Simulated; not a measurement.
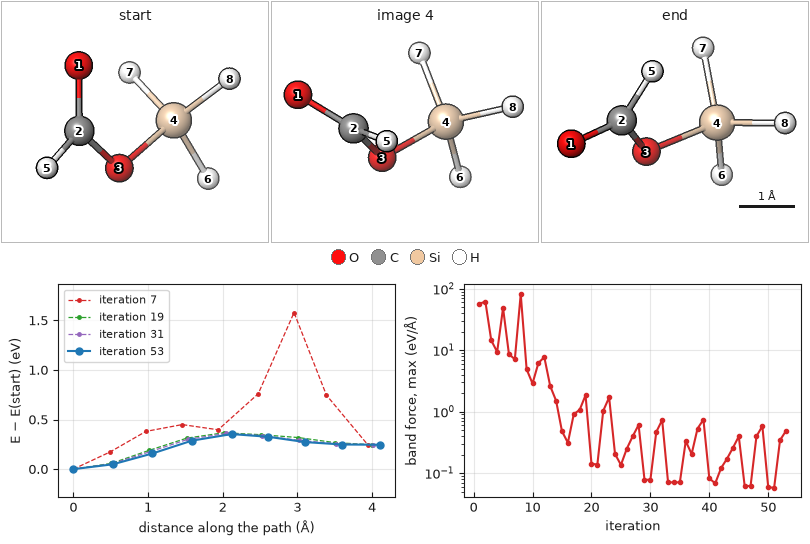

NEB run on CH₄O₂Si. Images are numbered from 0 (start) to 8 (end). The plot follows the band through its iterations. The picture is a ball-and-stick view, seen from a free direction.

Level of theory: RKS B3LYP/6-31G* in the program. Run with 7 movable images; climbing image; force threshold 0.05 eV/Å; iteration limit 53; optimiser L-BFGS; largest step 0.5 Å; starting path through a guess of the saddle point.

Q: How did the profile develop, and is the result final?

A: The result isn't final. The band hadn't converged when the run stopped after 53 iterations. The largest component of the band force went from 57 to 0.48 eV/Å. The barrier read from it is provisional, though the highest image hardly moved in the last two iterations. The step length is far from the usual. The first iteration put the highest image at 12.84 eV. The energy climbs by 0.35 eV to image 4 and then falls by 0.11 eV, so the end point sits at +0.25 eV.

The B3LYP/6-31G* path search behind this (8 atoms in its input) lasted 30 min of wall time on one thread of Intel Xeon at 2.5 GHz (Skylake/Cascade Lake), with a peak memory of 0.14 GiB. The host was shared, so the time is rough. The program was a development build.
